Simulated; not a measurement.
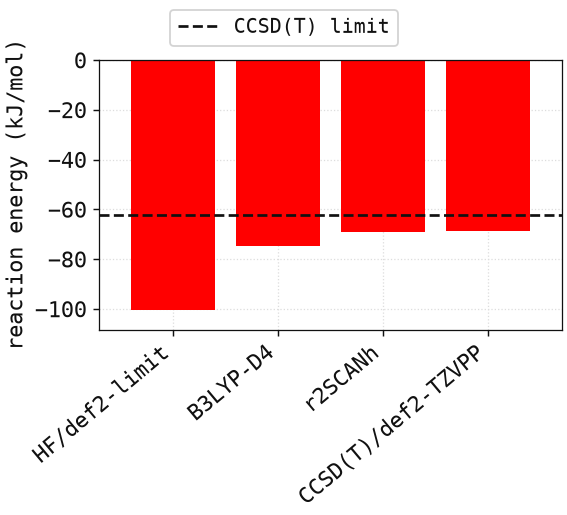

Electronic reaction energy of CH₅GaS (S[CH2][GaH2]) + H₂O (O) → GaH₃O ([OH][GaH2]) + CH₄S (CS) (SMILES in brackets) at several levels (functionals in def2-TZVPP unless a basis is named), isolated molecules at PBE0-D4 triple-zeta geometries, minima by their frequencies, no zero-point or thermal terms. The line is frozen-core CCSD(T) at the basis limit (MP2 extrapolated from triple and quadruple zeta, plus CCSD(T) less MP2 in a smaller set). No dispersion term is added to r2SCANh. The distance of CCSD(T)/def2-TZVPP to the limit includes basis error. The limit lies 6.2 kJ/mol from CCSD(T)/def2-TZVPP, so the line itself is uncertain by a part of that.

Which level comes closest to the line (CCSD(T) limit), and which misses most?

Closest CCSD(T)/def2-TZVPP (−68.6 kJ/mol), against −62.4 kJ/mol; farthest HF/def2-limit (−100.2 kJ/mol).

What range do the values span, the line included?

From −100.2 kJ/mol (HF/def2-limit) to −62.4 kJ/mol (CCSD(T) limit).

Known limits of this run: no scalar relativity up to krypton; outer-core shells are correlated without core-valence functions, which makes the correlated values less sure.
